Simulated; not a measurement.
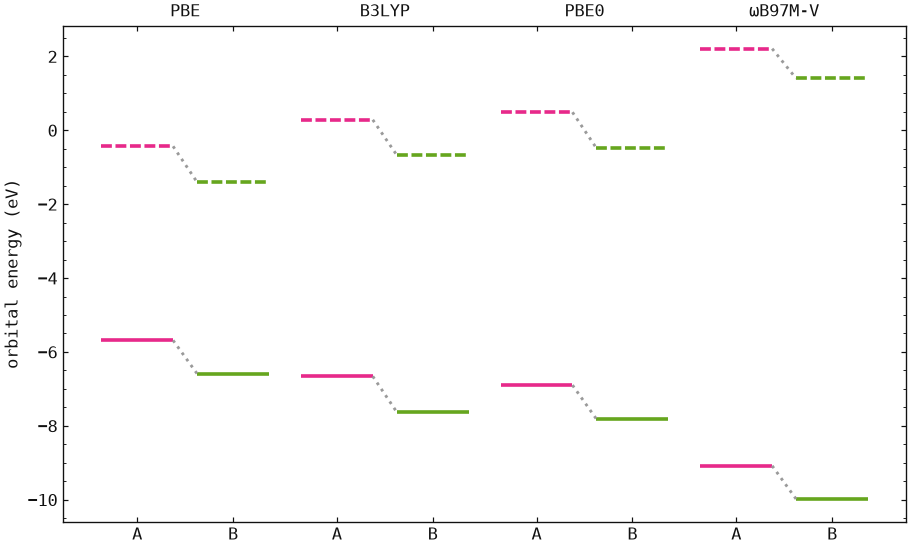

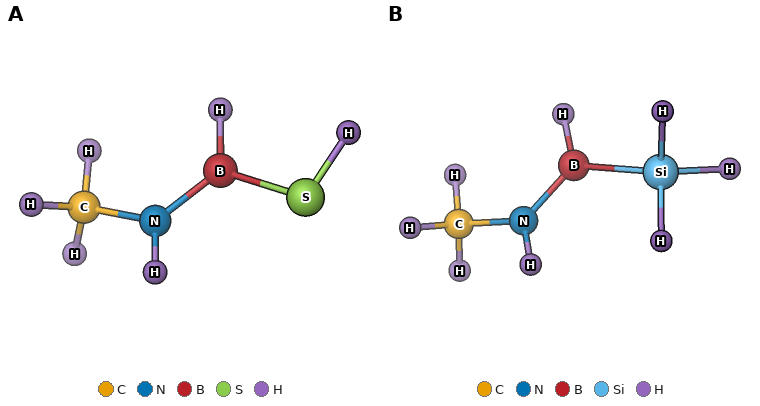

One change: A, CH₆BNS (SMILES CNBS), becomes B, CH₈BNSi (SMILES CNB[SiH3]). SH on B is replaced by SiH₃. HOMO (solid) and LUMO (dashed) computed in def2-TZVPP at PBE0-D4/def2-TZVP geometries, both minima by their frequencies, gas phase. Empty levels above zero depend strongly on the basis.

**What does the change do to HOMO and LUMO?**

PBE: the HOMO falls by 0.90 eV, the LUMO falls by 0.97 eV, and the separation goes from 5.25 to 5.19 eV. B3LYP: the HOMO falls by 0.97 eV, the LUMO falls by 0.95 eV, and the separation goes from 6.94 to 6.96 eV. PBE0: the HOMO falls by 0.92 eV, the LUMO falls by 0.97 eV, and the separation goes from 7.39 to 7.33 eV. ωB97M-V: the HOMO falls by 0.90 eV, the LUMO falls by 0.81 eV, and the separation goes from 11.29 to 11.39 eV.

**Do the functionals agree on the effect?**

They agree on the direction for both levels; the HOMO shift lies between −0.97 and −0.90 eV and the LUMO shift between −0.97 and −0.81 eV, while the separations themselves differ by up to 6.2 eV between functionals.

Note: one conformer of each flexible molecule.
